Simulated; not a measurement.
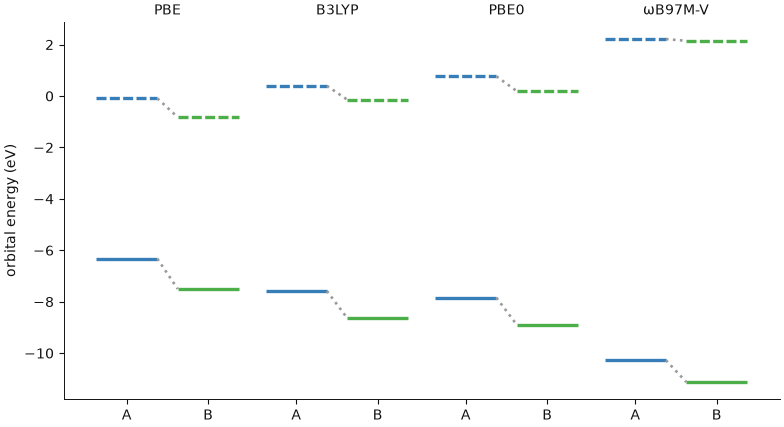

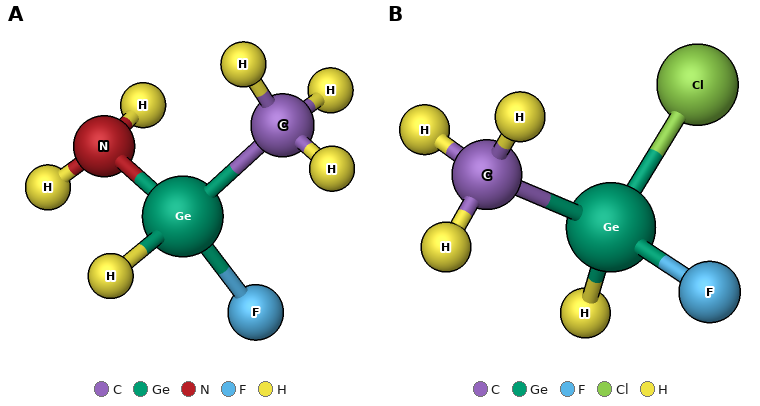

One change: A, CH₆FGeN (SMILES [CH3][Ge@@H]([NH2])[F]), becomes B, CH₄ClFGe (SMILES [CH3][Ge@H]([F])[Cl]). NH₂ on Ge is replaced by Cl. HOMO (solid) and LUMO (dashed) computed in def2-TZVPP at PBE0-D4/def2-TZVP geometries, both minima by their frequencies, gas phase. Empty levels above zero depend strongly on the basis.

### What does the change do to HOMO and LUMO?

PBE: the HOMO falls by 1.18 eV, the LUMO falls by 0.73 eV, and the separation goes from 6.24 to 6.68 eV. B3LYP: the HOMO falls by 1.06 eV, the LUMO falls by 0.54 eV, and the separation goes from 7.98 to 8.50 eV. PBE0: the HOMO falls by 1.05 eV, the LUMO falls by 0.57 eV, and the separation goes from 8.61 to 9.09 eV. ωB97M-V: the HOMO falls by 0.85 eV, the LUMO falls by 0.07 eV, and the separation goes from 12.49 to 13.27 eV.

### Do the functionals agree on the effect?

They agree on the direction for both levels; the HOMO shift lies between −1.18 and −0.85 eV and the LUMO shift between −0.73 and −0.07 eV, while the separations themselves differ by up to 6.6 eV between functionals.
